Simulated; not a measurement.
## Run report: BSiH6ClO, molecular dynamics (part 1 of 3)

System: BSiH6ClO.
Method: RKS BLYP-D4/def2-SVP.

It belongs to a series of runs on one base structure; here: dynamics from the highest image of the converged band.

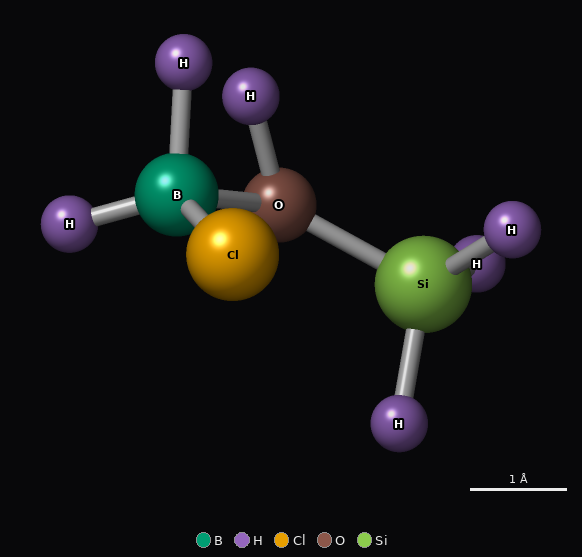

*The input geometry (ball-and-stick view, seen at a tilt).*

Bond lengths as drawn: B–Cl 1.82 Å, B–H 1.21 to 1.38 Å, B–O 1.57 Å, H–O 1.25 Å, H–Si 1.49 to 1.50 Å and O–Si 1.72 Å.

The input
```yaml
crystal:
  periodic: [false, false, false]
  atoms:
    - { symbol: B, position_ang: [0.070435, 0.282397, 0.05283] }
    - { symbol: H, position_ang: [-0.431126, -0.660381, 0.92286] }
    - { symbol: Cl, position_ang: [1.638119, -0.325686, -0.645639] }
    - { symbol: H, position_ang: [-0.810411, 0.568512, -0.724292] }
    - { symbol: O, position_ang: [0.256442, 1.329111, 1.212018] }
    - { symbol: Si, position_ang: [1.689544, 2.130138, 1.722577] }
    - { symbol: H, position_ang: [2.703183, 1.153007, 2.228349] }
    - { symbol: H, position_ang: [2.227537, 2.924342, 0.578199] }
    - { symbol: H, position_ang: [1.250666, 3.029247, 2.83313] }
    - { symbol: H, position_ang: [-0.17569, 0.194611, 1.501766] }
basis:
  gaussian: { orbitals: def2-SVP }
hamiltonian:
  xc: blyp
  dispersion: d4
md:
  timestep: 0.5
  n_steps: 200
  ensemble: nve
  temperature: 100.0
  initial_velocities: maxwell_boltzmann
  seed: 8977
```

Machine: 2 threads of Arm Neoverse V1, 24 GiB of memory available, shared host.

Run as:
```bash
dft run input.yaml --threads 2 --pin off --max-ram 3072MiB --backend cpu --events-out ev --progress --plain --runs-dir out
```

What the program printed
```
Engine: dft, aarch64-unknown-linux-gnu
Functional definition: BLYP
  parameter beta = 0.0042
  parameter a = 0.04918
  parameter b = 0.132
  parameter c = 0.2533
  parameter d = 0.349
  exchange = b88_x(beta = beta)
  correlation = lyp_c(a = a, b = b, c = c, d = d)
1036 factors; their error is unknown
mean field evaluation 1: about -23206.9049 eV, gradient 5.0e1 eV
mean field evaluation 2: about -23184.0772 eV, gradient 1.2e2 eV
mean field evaluation 4: about -23211.8841 eV, gradient 6.0e0 eV
mean field evaluation 8: about -23211.9240 eV, gradient 1.5e-1 eV
mean field evaluation 16: about -23211.9240 eV, gradient 2.4e-5 eV
mean field -23211.92402310 eV, -853.0224742418 hartree, gradient 2.4e-5 eV, S^2 0.000000; 0 other end points of the search recorded, 0 dependent functions left out
the calculation of the forces begins
reference -23211.92437698 eV, -853.0224872464 hartree; 25, 25 occupied and 69, 69 virtual orbitals, 1036 factors
md step     0: t =     0.00 fs  T =   100.0 K  F+E_penalty+E_count = -23212.38559170 eV  E_kin = 0.103408 eV  conserved = -23212.28218370 eV  (26 SCF iters)
these checks for a lower state are left out or cut short: starts, cluster_reference, orbital_swaps, neighbouring_geometries, increment
1036 factors; their error is unknown
mean field -23211.92339010 eV, -853.0224509796 hartree, gradient 9.3e-6 eV, S^2 0.000000; 0 other end points of the search recorded, 0 dependent functions left out
the calculation of the forces begins
reference -23211.92374367 eV, -853.0224639728 hartree; 25, 25 occupied and 69, 69 virtual orbitals, 1036 factors
md step     1: t =     0.50 fs  T =    98.6 K  F+E_penalty+E_count = -23212.38415350 eV  E_kin = 0.101977 eV  conserved = -23212.28217637 eV  (31 SCF iters, 3 dispersion substeps)
[... from here on the SCF iterations and repeated set-up lines of each step are left out, up to the last step ...]
md step     2: t =     1.00 fs  T =    94.7 K  F+E_penalty+E_count = -23212.38002452 eV  E_kin = 0.097877 eV  conserved = -23212.28214709 eV  (31 SCF iters, 3 dispersion substeps)
md step     3: t =     1.50 fs  T =    88.6 K  F+E_penalty+E_count = -23212.37369655 eV  E_kin = 0.091597 eV  conserved = -23212.28209929 eV  (31 SCF iters, 3 dispersion substeps)
md step     4: t =     2.00 fs  T =    81.1 K  F+E_penalty+E_count = -23212.36591597 eV  E_kin = 0.083877 eV  conserved = -23212.28203870 eV  (31 SCF iters, 3 dispersion substeps)
md step     5: t =     2.50 fs  T =    73.1 K  F+E_penalty+E_count = -23212.35761133 eV  E_kin = 0.075637 eV  conserved = -23212.28197416 eV  (31 SCF iters, 3 dispersion substeps)
md step     6: t =     3.00 fs  T =    65.6 K  F+E_penalty+E_count = -23212.34977148 eV  E_kin = 0.067855 eV  conserved = -23212.28191617 eV  (31 SCF iters, 3 dispersion substeps)
md step     7: t =     3.50 fs  T =    59.4 K  F+E_penalty+E_count = -23212.34328955 eV  E_kin = 0.061415 eV  conserved = -23212.28187431 eV  (31 SCF iters, 3 dispersion substeps)
md step     8: t =     4.00 fs  T =    55.1 K  F+E_penalty+E_count = -23212.33881276 eV  E_kin = 0.056957 eV  conserved = -23212.28185536 eV  (31 SCF iters, 3 dispersion substeps)
md step     9: t =     4.50 fs  T =    53.0 K  F+E_penalty+E_count = -23212.33663701 eV  E_kin = 0.054776 eV  conserved = -23212.28186128 eV  (23 SCF iters, 3 dispersion substeps)
md step    10: t =     5.00 fs  T =    53.0 K  F+E_penalty+E_count = -23212.33667550 eV  E_kin = 0.054787 eV  conserved = -23212.28188897 eV  (23 SCF iters, 3 dispersion substeps)
md step    11: t =     5.50 fs  T =    54.7 K  F+E_penalty+E_count = -23212.33850830 eV  E_kin = 0.056578 eV  conserved = -23212.28193078 eV  (31 SCF iters, 3 dispersion substeps)
md step    12: t =     6.00 fs  T =    57.6 K  F+E_penalty+E_count = -23212.34150072 eV  E_kin = 0.059524 eV  conserved = -23212.28197692 eV  (31 SCF iters, 3 dispersion substeps)
md step    13: t =     6.50 fs  T =    60.9 K  F+E_penalty+E_count = -23212.34495964 eV  E_kin = 0.062942 eV  conserved = -23212.28201737 eV  (31 SCF iters, 3 dispersion substeps)
md step    14: t =     7.00 fs  T =    64.1 K  F+E_penalty+E_count = -23212.34829308 eV  E_kin = 0.066249 eV  conserved = -23212.28204457 eV  (31 SCF iters, 3 dispersion substeps)
md step    15: t =     7.50 fs  T =    66.8 K  F+E_penalty+E_count = -23212.35113464 eV  E_kin = 0.069082 eV  conserved = -23212.28205311 eV  (31 SCF iters, 3 dispersion substeps)
md step    16: t =     8.00 fs  T =    69.0 K  F+E_penalty+E_count = -23212.35341139 eV  E_kin = 0.071369 eV  conserved = -23212.28204237 eV  (31 SCF iters, 3 dispersion substeps)
md step    17: t =     8.50 fs  T =    70.9 K  F+E_penalty+E_count = -23212.35533632 eV  E_kin = 0.073324 eV  conserved = -23212.28201197 eV  (27 SCF iters, 3 dispersion substeps)
md step    18: t =     9.00 fs  T =    72.9 K  F+E_penalty+E_count = -23212.35737316 eV  E_kin = 0.075410 eV  conserved = -23212.28196349 eV  (31 SCF iters, 3 dispersion substeps)
md step    19: t =     9.50 fs  T =    75.8 K  F+E_penalty+E_count = -23212.36023618 eV  E_kin = 0.078338 eV  conserved = -23212.28189827 eV  (31 SCF iters, 3 dispersion substeps)
md step    20: t =    10.00 fs  T =    80.4 K  F+E_penalty+E_count = -23212.36493446 eV  E_kin = 0.083114 eV  conserved = -23212.28182078 eV  (31 SCF iters, 3 dispersion substeps)
md step    21: t =    10.50 fs  T =    88.0 K  F+E_penalty+E_count = -23212.37273282 eV  E_kin = 0.090995 eV  conserved = -23212.28173802 eV  (30 SCF iters, 3 dispersion substeps)
md step    22: t =    11.00 fs  T =    99.9 K  F+E_penalty+E_count = -23212.38497781 eV  E_kin = 0.103319 eV  conserved = -23212.28165891 eV  (30 SCF iters, 3 dispersion substeps)
md step    23: t =    11.50 fs  T =   117.3 K  F+E_penalty+E_count = -23212.40285107 eV  E_kin = 0.121257 eV  conserved = -23212.28159373 eV  (30 SCF iters, 3 dispersion substeps)
md step    24: t =    12.00 fs  T =   140.8 K  F+E_penalty+E_count = -23212.42711308 eV  E_kin = 0.145559 eV  conserved = -23212.28155455 eV  (29 SCF iters, 3 dispersion substeps)
md step    25: t =    12.50 fs  T =   170.5 K  F+E_penalty+E_count = -23212.45789627 eV  E_kin = 0.176343 eV  conserved = -23212.28155301 eV  (30 SCF iters, 3 dispersion substeps)
md step    26: t =    13.00 fs  T =   206.1 K  F+E_penalty+E_count = -23212.49466940 eV  E_kin = 0.213077 eV  conserved = -23212.28159266 eV  (29 SCF iters, 3 dispersion substeps)
md step    27: t =    13.50 fs  T =   246.6 K  F+E_penalty+E_count = -23212.53664848 eV  E_kin = 0.254992 eV  conserved = -23212.28165609 eV  (29 SCF iters, 3 dispersion substeps)
md step    28: t =    14.00 fs  T =   292.2 K  F+E_penalty+E_count = -23212.58387876 eV  E_kin = 0.302140 eV  conserved = -23212.28173872 eV  (29 SCF iters, 3 dispersion substeps)
md step    29: t =    14.50 fs  T =   343.6 K  F+E_penalty+E_count = -23212.63720778 eV  E_kin = 0.355263 eV  conserved = -23212.28194462 eV  (29 SCF iters, 3 dispersion substeps)
md step    30: t =    15.00 fs  T =   398.9 K  F+E_penalty+E_count = -23212.69488767 eV  E_kin = 0.412544 eV  conserved = -23212.28234380 eV  (29 SCF iters, 3 dispersion substeps)
md step    31: t =    15.50 fs  T =   453.0 K  F+E_penalty+E_count = -23212.75120428 eV  E_kin = 0.468410 eV  conserved = -23212.28279444 eV  (30 SCF iters, 3 dispersion substeps)
md step    32: t =    16.00 fs  T =   500.2 K  F+E_penalty+E_count = -23212.80027034 eV  E_kin = 0.517267 eV  conserved = -23212.28300337 eV  (29 SCF iters, 3 dispersion substeps)
md step    33: t =    16.50 fs  T =   539.9 K  F+E_penalty+E_count = -23212.84091778 eV  E_kin = 0.558273 eV  conserved = -23212.28264447 eV  (30 SCF iters, 3 dispersion substeps)
md step    34: t =    17.00 fs  T =   579.2 K  F+E_penalty+E_count = -23212.88070137 eV  E_kin = 0.598971 eV  conserved = -23212.28173040 eV  (29 SCF iters, 3 dispersion substeps)
md step    35: t =    17.50 fs  T =   632.1 K  F+E_penalty+E_count = -23212.93456677 eV  E_kin = 0.653612 eV  conserved = -23212.28095501 eV  (30 SCF iters, 3 dispersion substeps)
md step    36: t =    18.00 fs  T =   708.9 K  F+E_penalty+E_count = -23213.01427873 eV  E_kin = 0.733102 eV  conserved = -23212.28117674 eV  (26 SCF iters, 3 dispersion substeps)
md step    37: t =    18.50 fs  T =   806.6 K  F+E_penalty+E_count = -23213.11644004 eV  E_kin = 0.834105 eV  conserved = -23212.28233460 eV  (30 SCF iters, 3 dispersion substeps)
md step    38: t =    19.00 fs  T =   909.1 K  F+E_penalty+E_count = -23213.22358601 eV  E_kin = 0.940116 eV  conserved = -23212.28347016 eV  (30 SCF iters, 3 dispersion substeps)
md step    39: t =    19.50 fs  T =  1000.0 K  F+E_penalty+E_count = -23213.31797408 eV  E_kin = 1.034122 eV  conserved = -23212.28385161 eV  (30 SCF iters, 3 dispersion substeps)
md step    40: t =    20.00 fs  T =  1072.9 K  F+E_penalty+E_count = -23213.39295350 eV  E_kin = 1.109445 eV  conserved = -23212.28350862 eV  (30 SCF iters, 3 dispersion substeps)
md step    41: t =    20.50 fs  T =  1132.0 K  F+E_penalty+E_count = -23213.45351931 eV  E_kin = 1.170611 eV  conserved = -23212.28290854 eV  (30 SCF iters, 3 dispersion substeps)
md step    42: t =    21.00 fs  T =  1186.1 K  F+E_penalty+E_count = -23213.50897355 eV  E_kin = 1.226484 eV  conserved = -23212.28248980 eV  (30 SCF iters, 3 dispersion substeps)
md step    43: t =    21.50 fs  T =  1240.3 K  F+E_penalty+E_count = -23213.56492343 eV  E_kin = 1.282612 eV  conserved = -23212.28231112 eV  (30 SCF iters, 3 dispersion substeps)
md step    44: t =    22.00 fs  T =  1296.4 K  F+E_penalty+E_count = -23213.62286280 eV  E_kin = 1.340599 eV  conserved = -23212.28226430 eV  (29 SCF iters, 3 dispersion substeps)
md step    45: t =    22.50 fs  T =  1354.8 K  F+E_penalty+E_count = -23213.68327428 eV  E_kin = 1.400925 eV  conserved = -23212.28234960 eV  (29 SCF iters, 3 dispersion substeps)
md step    46: t =    23.00 fs  T =  1415.1 K  F+E_penalty+E_count = -23213.74597332 eV  E_kin = 1.463356 eV  conserved = -23212.28261739 eV  (29 SCF iters, 3 dispersion substeps)
md step    47: t =    23.50 fs  T =  1475.1 K  F+E_penalty+E_count = -23213.80864604 eV  E_kin = 1.525403 eV  conserved = -23212.28324272 eV  (28 SCF iters, 3 dispersion substeps)
md step    48: t =    24.00 fs  T =  1526.4 K  F+E_penalty+E_count = -23213.86258723 eV  E_kin = 1.578418 eV  conserved = -23212.28416892 eV  (28 SCF iters, 3 dispersion substeps)
md step    49: t =    24.50 fs  T =  1555.8 K  F+E_penalty+E_count = -23213.89368015 eV  E_kin = 1.608848 eV  conserved = -23212.28483169 eV  (28 SCF iters, 3 dispersion substeps)
md step    50: t =    25.00 fs  T =  1555.2 K  F+E_penalty+E_count = -23213.89267922 eV  E_kin = 1.608179 eV  conserved = -23212.28450061 eV  (28 SCF iters, 3 dispersion substeps)
md step    51: t =    25.50 fs  T =  1531.0 K  F+E_penalty+E_count = -23213.86618209 eV  E_kin = 1.583199 eV  conserved = -23212.28298352 eV  (28 SCF iters, 3 dispersion substeps)
md step    52: t =    26.00 fs  T =  1505.1 K  F+E_penalty+E_count = -23213.83782769 eV  E_kin = 1.556432 eV  conserved = -23212.28139596 eV  (28 SCF iters, 3 dispersion substeps)
md step    53: t =    26.50 fs  T =  1498.7 K  F+E_penalty+E_count = -23213.83115573 eV  E_kin = 1.549827 eV  conserved = -23212.28132862 eV  (28 SCF iters, 3 dispersion substeps)
md step    54: t =    27.00 fs  T =  1513.1 K  F+E_penalty+E_count = -23213.84737614 eV  E_kin = 1.564669 eV  conserved = -23212.28270741 eV  (25 SCF iters, 3 dispersion substeps)
md step    55: t =    27.50 fs  T =  1530.3 K  F+E_penalty+E_count = -23213.86637929 eV  E_kin = 1.582453 eV  conserved = -23212.28392613 eV  (28 SCF iters, 3 dispersion substeps)
md step    56: t =    28.00 fs  T =  1533.0 K  F+E_penalty+E_count = -23213.86926472 eV  E_kin = 1.585268 eV  conserved = -23212.28399716 eV  (28 SCF iters, 3 dispersion substeps)
md step    57: t =    28.50 fs  T =  1518.8 K  F+E_penalty+E_count = -23213.85371567 eV  E_kin = 1.570516 eV  conserved = -23212.28319940 eV  (28 SCF iters, 3 dispersion substeps)
md step    58: t =    29.00 fs  T =  1498.0 K  F+E_penalty+E_count = -23213.83133907 eV  E_kin = 1.549081 eV  conserved = -23212.28225793 eV  (28 SCF iters, 3 dispersion substeps)
md step    59: t =    29.50 fs  T =  1484.3 K  F+E_penalty+E_count = -23213.81652915 eV  E_kin = 1.534856 eV  conserved = -23212.28167332 eV  (28 SCF iters, 3 dispersion substeps)
md step    60: t =    30.00 fs  T =  1485.4 K  F+E_penalty+E_count = -23213.81751894 eV  E_kin = 1.536046 eV  conserved = -23212.28147307 eV  (28 SCF iters, 3 dispersion substeps)
md step    61: t =    30.50 fs  T =  1503.6 K  F+E_penalty+E_count = -23213.83635807 eV  E_kin = 1.554808 eV  conserved = -23212.28154963 eV  (28 SCF iters, 3 dispersion substeps)
md step    62: t =    31.00 fs  T =  1537.5 K  F+E_penalty+E_count = -23213.87175616 eV  E_kin = 1.589867 eV  conserved = -23212.28188935 eV  (29 SCF iters, 3 dispersion substeps)
md step    63: t =    31.50 fs  T =  1582.8 K  F+E_penalty+E_count = -23213.91927154 eV  E_kin = 1.636725 eV  conserved = -23212.28254624 eV  (28 SCF iters, 3 dispersion substeps)
md step    64: t =    32.00 fs  T =  1630.3 K  F+E_penalty+E_count = -23213.96935929 eV  E_kin = 1.685822 eV  conserved = -23212.28353777 eV  (28 SCF iters, 3 dispersion substeps)
md step    65: t =    32.50 fs  T =  1665.4 K  F+E_penalty+E_count = -23214.00658230 eV  E_kin = 1.722141 eV  conserved = -23212.28444128 eV  (28 SCF iters, 3 dispersion substeps)
md step    66: t =    33.00 fs  T =  1675.4 K  F+E_penalty+E_count = -23214.01705785 eV  E_kin = 1.732490 eV  conserved = -23212.28456823 eV  (28 SCF iters, 3 dispersion substeps)
md step    67: t =    33.50 fs  T =  1659.7 K  F+E_penalty+E_count = -23213.99970769 eV  E_kin = 1.716237 eV  conserved = -23212.28347040 eV  (28 SCF iters, 3 dispersion substeps)
md step    68: t =    34.00 fs  T =  1634.2 K  F+E_penalty+E_count = -23213.97167824 eV  E_kin = 1.689871 eV  conserved = -23212.28180683 eV  (28 SCF iters, 3 dispersion substeps)
md step    69: t =    34.50 fs  T =  1621.0 K  F+E_penalty+E_count = -23213.95742934 eV  E_kin = 1.676217 eV  conserved = -23212.28121271 eV  (28 SCF iters, 3 dispersion substeps)
md step    70: t =    35.00 fs  T =  1627.6 K  F+E_penalty+E_count = -23213.96544397 eV  E_kin = 1.683117 eV  conserved = -23212.28232715 eV  (28 SCF iters, 3 dispersion substeps)
md step    71: t =    35.50 fs  T =  1639.7 K  F+E_penalty+E_count = -23213.97947866 eV  E_kin = 1.695621 eV  conserved = -23212.28385758 eV  (28 SCF iters, 3 dispersion substeps)
md step    72: t =    36.00 fs  T =  1636.2 K  F+E_penalty+E_count = -23213.97636139 eV  E_kin = 1.691947 eV  conserved = -23212.28441441 eV  (26 SCF iters, 3 dispersion substeps)
md step    73: t =    36.50 fs  T =  1607.8 K  F+E_penalty+E_count = -23213.94646691 eV  E_kin = 1.662596 eV  conserved = -23212.28387058 eV  (28 SCF iters, 3 dispersion substeps)
md step    74: t =    37.00 fs  T =  1561.0 K  F+E_penalty+E_count = -23213.89706738 eV  E_kin = 1.614213 eV  conserved = -23212.28285457 eV  (28 SCF iters, 3 dispersion substeps)
md step    75: t =    37.50 fs  T =  1510.1 K  F+E_penalty+E_count = -23213.84350160 eV  E_kin = 1.561544 eV  conserved = -23212.28195777 eV  (28 SCF iters, 3 dispersion substeps)
md step    76: t =    38.00 fs  T =  1467.9 K  F+E_penalty+E_count = -23213.79933608 eV  E_kin = 1.517926 eV  conserved = -23212.28141012 eV  (29 SCF iters, 3 dispersion substeps)
md step    77: t =    38.50 fs  T =  1442.2 K  F+E_penalty+E_count = -23213.77252044 eV  E_kin = 1.491305 eV  conserved = -23212.28121529 eV  (30 SCF iters, 3 dispersion substeps)
md step    78: t =    39.00 fs  T =  1435.7 K  F+E_penalty+E_count = -23213.76599350 eV  E_kin = 1.484608 eV  conserved = -23212.28138578 eV  (30 SCF iters, 3 dispersion substeps)
md step    79: t =    39.50 fs  T =  1446.4 K  F+E_penalty+E_count = -23213.77760264 eV  E_kin = 1.495661 eV  conserved = -23212.28194178 eV  (30 SCF iters, 3 dispersion substeps)
md step    80: t =    40.00 fs  T =  1466.4 K  F+E_penalty+E_count = -23213.79915449 eV  E_kin = 1.516335 eV  conserved = -23212.28281915 eV  (29 SCF iters, 3 dispersion substeps)
md step    81: t =    40.50 fs  T =  1483.0 K  F+E_penalty+E_count = -23213.81715352 eV  E_kin = 1.533532 eV  conserved = -23212.28362172 eV  (29 SCF iters, 3 dispersion substeps)
md step    82: t =    41.00 fs  T =  1485.5 K  F+E_penalty+E_count = -23213.81979672 eV  E_kin = 1.536114 eV  conserved = -23212.28368312 eV  (29 SCF iters, 3 dispersion substeps)
md step    83: t =    41.50 fs  T =  1474.5 K  F+E_penalty+E_count = -23213.80736548 eV  E_kin = 1.524793 eV  conserved = -23212.28257199 eV  (29 SCF iters, 3 dispersion substeps)
md step    84: t =    42.00 fs  T =  1466.5 K  F+E_penalty+E_count = -23213.79744270 eV  E_kin = 1.516490 eV  conserved = -23212.28095310 eV  (29 SCF iters, 3 dispersion substeps)
md step    85: t =    42.50 fs  T =  1482.9 K  F+E_penalty+E_count = -23213.81394700 eV  E_kin = 1.533485 eV  conserved = -23212.28046239 eV  (30 SCF iters, 3 dispersion substeps)
md step    86: t =    43.00 fs  T =  1530.0 K  F+E_penalty+E_count = -23213.86387283 eV  E_kin = 1.582151 eV  conserved = -23212.28172151 eV  (30 SCF iters, 3 dispersion substeps)
md step    87: t =    43.50 fs  T =  1591.1 K  F+E_penalty+E_count = -23213.92879686 eV  E_kin = 1.645375 eV  conserved = -23212.28342180 eV  (29 SCF iters, 3 dispersion substeps)
md step    88: t =    44.00 fs  T =  1642.8 K  F+E_penalty+E_count = -23213.98294074 eV  E_kin = 1.698774 eV  conserved = -23212.28416648 eV  (28 SCF iters, 3 dispersion substeps)
md step    89: t =    44.50 fs  T =  1672.9 K  F+E_penalty+E_count = -23214.01375141 eV  E_kin = 1.729929 eV  conserved = -23212.28382282 eV  (28 SCF iters, 3 dispersion substeps)
md step    90: t =    45.00 fs  T =  1684.9 K  F+E_penalty+E_count = -23214.02530666 eV  E_kin = 1.742304 eV  conserved = -23212.28300292 eV  (26 SCF iters, 3 dispersion substeps)
md step    91: t =    45.50 fs  T =  1689.9 K  F+E_penalty+E_count = -23214.02980664 eV  E_kin = 1.747530 eV  conserved = -23212.28227713 eV  (29 SCF iters, 3 dispersion substeps)
md step    92: t =    46.00 fs  T =  1698.6 K  F+E_penalty+E_count = -23214.03835339 eV  E_kin = 1.756464 eV  conserved = -23212.28188922 eV  (29 SCF iters, 3 dispersion substeps)
md step    93: t =    46.50 fs  T =  1716.4 K  F+E_penalty+E_count = -23214.05678326 eV  E_kin = 1.774913 eV  conserved = -23212.28187066 eV  (30 SCF iters, 3 dispersion substeps)
md step    94: t =    47.00 fs  T =  1743.8 K  F+E_penalty+E_count = -23214.08541640 eV  E_kin = 1.803193 eV  conserved = -23212.28222362 eV  (29 SCF iters, 3 dispersion substeps)
md step    95: t =    47.50 fs  T =  1775.6 K  F+E_penalty+E_count = -23214.11905812 eV  E_kin = 1.836120 eV  conserved = -23212.28293839 eV  (29 SCF iters, 3 dispersion substeps)
md step    96: t =    48.00 fs  T =  1801.6 K  F+E_penalty+E_count = -23214.14685774 eV  E_kin = 1.862981 eV  conserved = -23212.28387656 eV  (28 SCF iters, 3 dispersion substeps)
md step    97: t =    48.50 fs  T =  1808.4 K  F+E_penalty+E_count = -23214.15458921 eV  E_kin = 1.870001 eV  conserved = -23212.28458833 eV  (28 SCF iters, 3 dispersion substeps)
md step    98: t =    49.00 fs  T =  1787.0 K  F+E_penalty+E_count = -23214.13226921 eV  E_kin = 1.847862 eV  conserved = -23212.28440686 eV  (27 SCF iters, 3 dispersion substeps)
md step    99: t =    49.50 fs  T =  1741.7 K  F+E_penalty+E_count = -23214.08410454 eV  E_kin = 1.801072 eV  conserved = -23212.28303233 eV  (28 SCF iters, 3 dispersion substeps)
md step   100: t =    50.00 fs  T =  1692.6 K  F+E_penalty+E_count = -23214.03160639 eV  E_kin = 1.750239 eV  conserved = -23212.28136736 eV  (28 SCF iters, 3 dispersion substeps)
```
